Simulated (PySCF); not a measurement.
Consider C2H7B4F.

```xyz
14

C    -0.6770   -0.8835    0.2445
B    -1.9528   -0.0061    0.4216
B     0.9102    0.6313   -1.0166
B     1.0180    1.1559    0.6709
B     0.8379   -0.4148    0.7907
C     0.2030   -0.6918   -0.8920
H    -0.9123   -1.9437    0.3756
H    -2.0408    0.8176    1.2478
H     1.6518    0.9380   -1.8657
H     1.4783    2.1026    1.1743
H     1.5463   -1.2674    1.1776
F     0.5233   -1.7926   -1.6172
H    -2.8674   -0.2058   -0.2850
H     0.2816    1.5604   -0.4265
```

Geometry: GFN2-xTB.

Level of theory: PySCF 2.14.0, PBE0/pcSseg-1, SCF density, in a acetonitrile solvent model, non-relativistic.

Q: Predict the electron density and electron localisation function between the atoms.

A: C–F (1.36 Å): the density is about 2.2 e/Å³ at the midpoint, with its minimum of 1.7 e/Å³ about 0.5 Å from C; the ELF peaks at about 0.85 between the atoms, as expected for a shared but strongly polarised pair.
C–C (1.45 Å): ρ at the midpoint is about 1.8 e/Å³; the ELF peaks at about 0.90 between the atoms: a covalent bond.
C–H (1.09 Å): ρ at the midpoint is about 2 e/Å³; the ELF climbs to about 1 towards the hydrogen, as it does in any bond to H; an ordinary covalent bond to hydrogen.

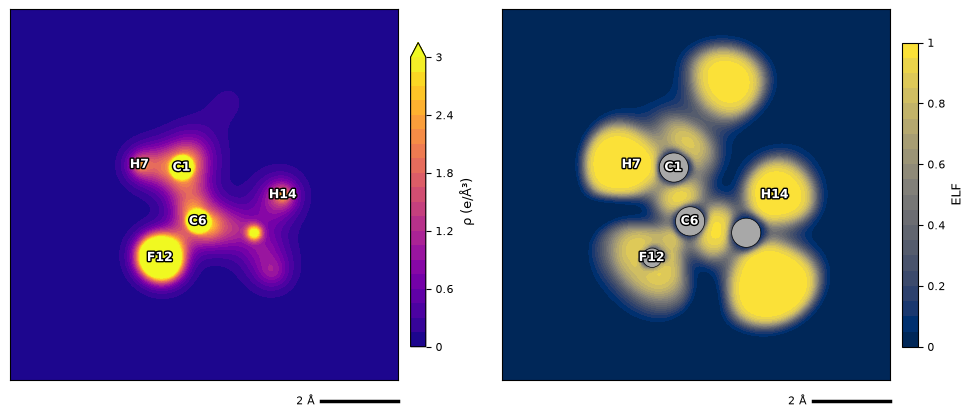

Computed electron density and electron localisation function on the plane of atoms C1, C6 and F12, in this order. Grey discs cover the atomic cores in the ELF map. 

Run time: the PBE0/pcSseg-1 NMR shielding run behind this (14 atoms in its input) took 31 s of wall time on one thread of Arm Neoverse N1, with a peak memory of 0.82 GiB. The host was shared with other jobs.
